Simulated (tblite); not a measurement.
**C6H9ClSi: geometry relaxation**

The run: geometry relaxation of C6H9ClSi. Method and program: GFN2-xTB geometry optimisation, gas phase (tblite 0.8.0).

It belongs to a series of runs on one base structure; here: constitutional isomer.

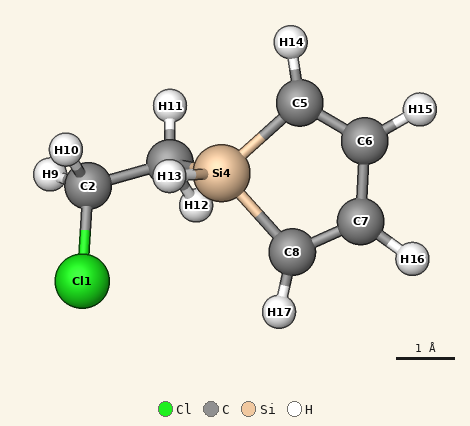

**Figure 1.** The input geometry (ball-and-stick view, seen at a tilt; atoms are numbered from 1 in the order of the input).

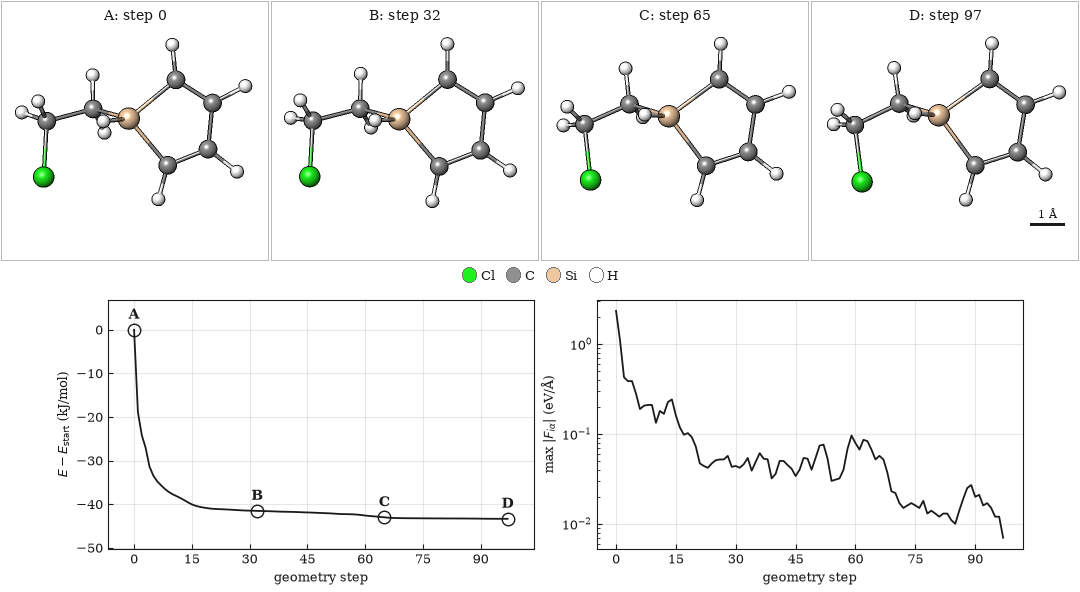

**Figure 2.** Frames of the relaxation (ball-and-stick view, seen at a tilt) above the curves, on which the letters mark them (steps are counted from 0).

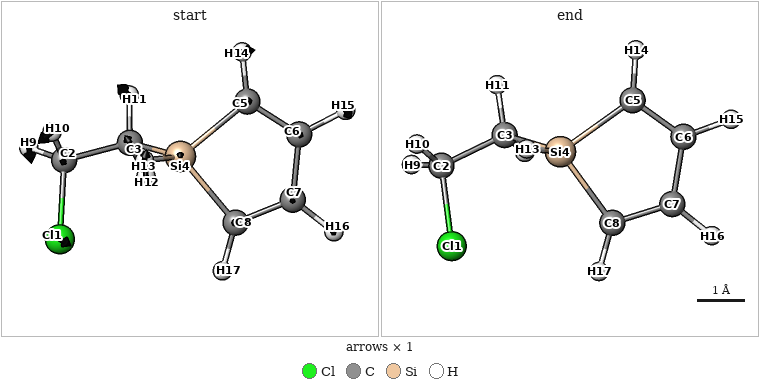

**Figure 3.** Before (left) and after (right) the relaxation, at one scale (ball-and-stick view, seen at a tilt). The black arrows give the displacements, at true length. Over 97 geometry steps the energy falls by 43.3 kJ/mol. Largest force component: 2.3 eV/Å at the start, 0.007 eV/Å at the end. The largest move after the best rigid fit is that of H12, 0.52 Å. By element the largest moves are H 0.52 Å, Cl 0.33 Å, C 0.22 Å, Si 0.13 Å. Distances before and after: C3–Si4 1.842 → 1.911 Å, C2–H10 1.136 → 1.090 Å, C6–C7 1.409 → 1.455 Å, Si4–C5 1.847 → 1.888 Å. Among the angles that change: C6–C5–H14 128.7° → 122.2°, Cl1–C2–H9 113.3° → 106.8°, Si4–C5–H14 123.5° → 129.0°. (Atoms are counted from 1 in the order of the input.)

The input and output of the run follow.

Input file:
```
{"job": {"kind": "relax", "xc": "GFN2-xTB", "basis": "xTB"}, "charge": 0, "multiplicity": 1}
Cl     2.566600     1.811900     0.125900
C      2.632300     0.050700     0.076500
C      1.420900    -0.519800    -0.604300
Si    -0.048700     0.046800     0.350800
C     -1.446700    -1.160800     0.361400
C     -2.457200    -0.608000    -0.268400
C     -2.269600     0.696500    -0.767100
C     -1.101000     1.257500    -0.564000
H      3.581800    -0.340100    -0.338300
H      2.596100    -0.268500     1.166300
H      1.549500    -1.595600    -0.680500
H      1.329800    -0.053300    -1.607100
H      0.302800     0.505400     1.698100
H     -1.382200    -2.136800     0.798800
H     -3.415000    -1.167700    -0.377800
H     -3.073100     1.257500    -1.297800
H     -0.793400     2.236400    -0.873800
```

The first line tells a small driver script what to run in tblite; the rest is the geometry in Å.

Command:
```bash
OMP_NUM_THREADS=1 python <driver script> task.json out
```

The program's output:
```
step      E/eV     max force
  0    -642.78222    2.961
  1    -642.97806    1.215
  2    -643.03232    0.500
  3    -643.06256    0.421
  4    -643.10708    0.415
  5    -643.12875    0.303
  6    -643.14226    0.224
  7    -643.15170    0.244
  8    -643.16034    0.233
  9    -643.16751    0.229
 10    -643.17298    0.177
 11    -643.17735    0.205
 12    -643.18183    0.186
 13    -643.18693    0.234
 14    -643.19225    0.260
 15    -643.19705    0.210
 16    -643.20054    0.124
 17    -643.20281    0.120
 18    -643.20452    0.107
 19    -643.20603    0.110
 20    -643.20720    0.084
 21    -643.20787    0.059
 22    -643.20828    0.051
 23    -643.20868    0.049
 24    -643.20913    0.057
 25    -643.20962    0.055
 26    -643.21015    0.061
 27    -643.21074    0.064
 28    -643.21129    0.059
 29    -643.21170    0.047
 30    -643.21196    0.057
 31    -643.21219    0.060
 32    -643.21248    0.052
 33    -643.21279    0.054
 34    -643.21305    0.040
 35    -643.21329    0.053
 36    -643.21358    0.063
 37    -643.21394    0.054
 38    -643.21429    0.052
 39    -643.21453    0.033
 40    -643.21469    0.038
 41    -643.21488    0.052
 42    -643.21517    0.051
 43    -643.21555    0.050
 44    -643.21591    0.050
 45    -643.21622    0.047
 46    -643.21652    0.044
 47    -643.21689    0.055
 48    -643.21730    0.054
 49    -643.21767    0.056
 50    -643.21802    0.055
 51    -643.21845    0.075
 52    -643.21905    0.077
 53    -643.21966    0.057
 54    -643.22005    0.041
 55    -643.22025    0.038
 56    -643.22043    0.040
 57    -643.22076    0.051
 58    -643.22138    0.071
 59    -643.22237    0.098
 60    -643.22353    0.086
 61    -643.22449    0.093
 62    -643.22530    0.087
 63    -643.22600    0.090
 64    -643.22701    0.072
 65    -643.22785    0.056
 66    -643.22858    0.058
 67    -643.22909    0.058
 68    -643.22949    0.040
 69    -643.22972    0.025
 70    -643.22985    0.025
 71    -643.22993    0.020
 72    -643.23000    0.018
 73    -643.23006    0.016
 74    -643.23011    0.018
 75    -643.23017    0.017
 76    -643.23024    0.020
 77    -643.23031    0.018
 78    -643.23036    0.014
 79    -643.23039    0.017
 80    -643.23042    0.017
 81    -643.23046    0.013
 82    -643.23051    0.017
 83    -643.23054    0.015
 84    -643.23057    0.011
 85    -643.23059    0.012
 86    -643.23063    0.015
 87    -643.23070    0.024
 88    -643.23079    0.031
 89    -643.23089    0.029
 90    -643.23100    0.021
 91    -643.23111    0.022
 92    -643.23120    0.018
 93    -643.23126    0.017
 94    -643.23130    0.016
 95    -643.23133    0.012
 96    -643.23136    0.012
 97    -643.23138    0.007
```

Trajectory as extended XYZ (Å, eV, eV/Å), 6 of the 98 frames kept, from step=0 to step=97:
```
17
Properties=species:S:1:pos:R:3:forces:R:3 step=0 energy=-642.78222
Cl    2.5666    1.8119    0.1259    0.1440  -0.0310  -0.2280
C     2.6323    0.0507    0.0765    0.5360  -0.9870   1.4840
C     1.4209   -0.5198   -0.6043    0.8690   0.3700  -1.1740
Si   -0.0487    0.0468    0.3508   -0.1420   0.4150   1.2660
C    -1.4467   -1.1608    0.3614    1.2020  -0.8270   0.7010
C    -2.4572   -0.6080   -0.2684   -2.3390  -1.8150  -0.0080
C    -2.2696    0.6965   -0.7671   -1.9570   1.7110  -1.3570
C    -1.1010    1.2575   -0.5640    1.3590   0.9050   0.0820
H     3.5818   -0.3401   -0.3383   -0.3280   0.6270  -0.0040
H     2.5961   -0.2685    1.1663    0.2580   0.2770  -1.0420
H     1.5495   -1.5956   -0.6805   -0.1000   0.0260  -0.1620
H     1.3298   -0.0533   -1.6071    0.2890  -0.6480   0.2620
H     0.3028    0.5054    1.6981   -0.0370  -0.0200   0.0890
H    -1.3822   -2.1368    0.7988   -0.4760  -0.2020  -0.0380
H    -3.4150   -1.1677   -0.3778    0.5800   0.7000  -0.1150
H    -3.0731    1.2575   -1.2978    0.4080  -0.7010   0.4000
H    -0.7934    2.2364   -0.8738   -0.2650   0.1990  -0.1570
17
Properties=species:S:1:pos:R:3:forces:R:3 step=19 energy=-643.20603
Cl    2.6682    1.8051    0.1459    0.0340  -0.0170   0.0150
C     2.7446    0.0243    0.0974   -0.0220   0.0880   0.0030
C     1.4907   -0.5027   -0.5615    0.0200  -0.0310  -0.0220
Si   -0.0743    0.0746    0.3811    0.0920  -0.0320  -0.0510
C    -1.4880   -1.1746    0.3524    0.0450  -0.0020   0.0190
C    -2.5324   -0.6249   -0.2743   -0.0340  -0.0420  -0.0170
C    -2.3470    0.7236   -0.7857   -0.0270   0.0350  -0.0390
C    -1.1574    1.2924   -0.5633    0.0540   0.0130   0.0300
H     3.6545   -0.2417   -0.4441   -0.0380   0.0280  -0.0180
H     2.8282   -0.3063    1.1320   -0.0030  -0.0240  -0.0010
H     1.5512   -1.5900   -0.5919   -0.0090  -0.0200   0.0210
H     1.4655   -0.1537   -1.5945   -0.0370  -0.0380   0.0210
H     0.2759    0.4724    1.7437   -0.0190   0.0400   0.0800
H    -1.5311   -2.1597    0.7852    0.0110  -0.0020  -0.0320
H    -3.4799   -1.1246   -0.4188   -0.0320   0.0180  -0.0060
H    -3.1540    1.2059   -1.3191   -0.0340   0.0050   0.0140
H    -0.9218    2.2921   -0.8861   -0.0010  -0.0170  -0.0180
17
Properties=species:S:1:pos:R:3:forces:R:3 step=39 energy=-643.21453
Cl    2.6302    1.8118    0.1733   -0.0130   0.0140  -0.0010
C     2.7509    0.0372    0.0829    0.0050   0.0320  -0.0030
C     1.4928   -0.5295   -0.5321    0.0120  -0.0120   0.0010
Si   -0.0706    0.0759    0.3863   -0.0090  -0.0030  -0.0160
C    -1.4800   -1.1766    0.3258   -0.0160  -0.0100   0.0060
C    -2.5314   -0.6172   -0.2818   -0.0060   0.0040  -0.0040
C    -2.3466    0.7393   -0.7753    0.0030   0.0060  -0.0050
C    -1.1461    1.2929   -0.5682   -0.0020   0.0140   0.0020
H     3.6407   -0.1854   -0.5081    0.0060  -0.0050   0.0140
H     2.8916   -0.3139    1.1052   -0.0060  -0.0020  -0.0180
H     1.5583   -1.6164   -0.5004    0.0160  -0.0180  -0.0020
H     1.4463   -0.2393   -1.5817   -0.0150  -0.0200   0.0050
H     0.2205    0.4998    1.7588    0.0180  -0.0110   0.0060
H    -1.5166   -2.1761    0.7232    0.0040  -0.0120   0.0190
H    -3.4811   -1.1140   -0.4273    0.0020   0.0200  -0.0160
H    -3.1612    1.2348   -1.2859    0.0080  -0.0100   0.0010
H    -0.9046    2.2890   -0.8964   -0.0070   0.0140   0.0110
17
Properties=species:S:1:pos:R:3:forces:R:3 step=58 energy=-643.22138
Cl    2.4875    1.8424    0.1260   -0.0010  -0.0500  -0.0330
C     2.7296    0.0768    0.0520    0.0240   0.0340   0.0130
C     1.4952   -0.5889   -0.5116    0.0680   0.0090   0.0170
Si   -0.0637    0.0434    0.3933   -0.0210   0.0290  -0.0030
C    -1.4933   -1.1822    0.3127   -0.0510  -0.0060  -0.0380
C    -2.5257   -0.6021   -0.3085   -0.0100   0.0520   0.0100
C    -2.3188    0.7639   -0.7712    0.0110  -0.0240   0.0040
C    -1.1154    1.3013   -0.5361   -0.0330  -0.0120  -0.0140
H     3.6216   -0.0917   -0.5548   -0.0370  -0.0060   0.0240
H     2.9149   -0.2479    1.0766    0.0160   0.0190  -0.0340
H     1.6033   -1.6657   -0.3858    0.0040  -0.0040  -0.0120
H     1.4295   -0.3937   -1.5815   -0.0280   0.0110   0.0150
H     0.2486    0.4357    1.7699   -0.0060  -0.0090   0.0330
H    -1.5496   -2.1843    0.7012    0.0030  -0.0180  -0.0010
H    -3.4813   -1.0811   -0.4775    0.0240   0.0180  -0.0020
H    -3.1249    1.2792   -1.2775    0.0340  -0.0150   0.0160
H    -0.8645    2.3070   -0.8286    0.0040  -0.0290   0.0040
17
Properties=species:S:1:pos:R:3:forces:R:3 step=78 energy=-643.23036
Cl    2.3643    1.8908   -0.0491   -0.0030  -0.0070  -0.0060
C     2.7116    0.1455    0.0060    0.0010  -0.0040  -0.0060
C     1.5029   -0.6364   -0.4552    0.0030   0.0040   0.0010
Si   -0.0714   -0.0297    0.4418    0.0010  -0.0040   0.0120
C    -1.5339   -1.2115    0.2828    0.0050  -0.0010  -0.0070
C    -2.5355   -0.5772   -0.3353    0.0040  -0.0010  -0.0080
C    -2.2731    0.7898   -0.7601    0.0010   0.0000  -0.0030
C    -1.0620    1.2828   -0.4776    0.0010   0.0010   0.0030
H     3.5872   -0.0200   -0.6233    0.0010  -0.0080   0.0050
H     2.9579   -0.0836    1.0427   -0.0030   0.0010  -0.0060
H     1.6837   -1.6929   -0.2602   -0.0030   0.0050   0.0130
H     1.3827   -0.5250   -1.5324    0.0030   0.0050  -0.0040
H     0.2200    0.2971    1.8420    0.0040   0.0050   0.0010
H    -1.6302   -2.2224    0.6403    0.0050   0.0020   0.0000
H    -3.5018   -1.0187   -0.5364   -0.0060   0.0000  -0.0040
H    -3.0431    1.3413   -1.2814   -0.0130   0.0000   0.0040
H    -0.7663    2.2821   -0.7464   -0.0010   0.0030   0.0050
17
Properties=species:S:1:pos:R:3:forces:R:3 step=97 energy=-643.23138
Cl    2.3727    1.8925   -0.1308   -0.0010  -0.0050  -0.0040
C     2.7099    0.1490   -0.0054    0.0030   0.0010  -0.0010
C     1.4984   -0.6447   -0.4372    0.0040   0.0030   0.0020
Si   -0.0746   -0.0279    0.4550    0.0020  -0.0050   0.0030
C    -1.5303   -1.2149    0.2680    0.0070   0.0010   0.0010
C    -2.5282   -0.5795   -0.3550    0.0020  -0.0030  -0.0030
C    -2.2729    0.7975   -0.7508   -0.0030   0.0020   0.0010
C    -1.0669    1.2929   -0.4512    0.0030   0.0020   0.0010
H     3.5850   -0.0486   -0.6262    0.0030   0.0040   0.0010
H     2.9542   -0.0393    1.0398   -0.0040  -0.0050   0.0000
H     1.6829   -1.6951   -0.2135   -0.0050   0.0020   0.0000
H     1.3727   -0.5621   -1.5166   -0.0020  -0.0020   0.0030
H     0.2207    0.2978    1.8550   -0.0050  -0.0050  -0.0020
H    -1.6209   -2.2333    0.6053    0.0030   0.0050   0.0000
H    -3.4871   -1.0261   -0.5799   -0.0030  -0.0010   0.0040
H    -3.0458    1.3540   -1.2624   -0.0030   0.0020  -0.0050
H    -0.7768    2.2999   -0.6957   -0.0010   0.0040   0.0000
```

Summary:

```tsv
quantity	value
outcome	converged
total energy	−643.2314 eV
hardware	1 CPU thread, shared host
wall time	0.84 s
peak memory	0.18 GiB
```

Hardware used: one thread of Arm Neoverse V1. The machine was shared with other jobs.
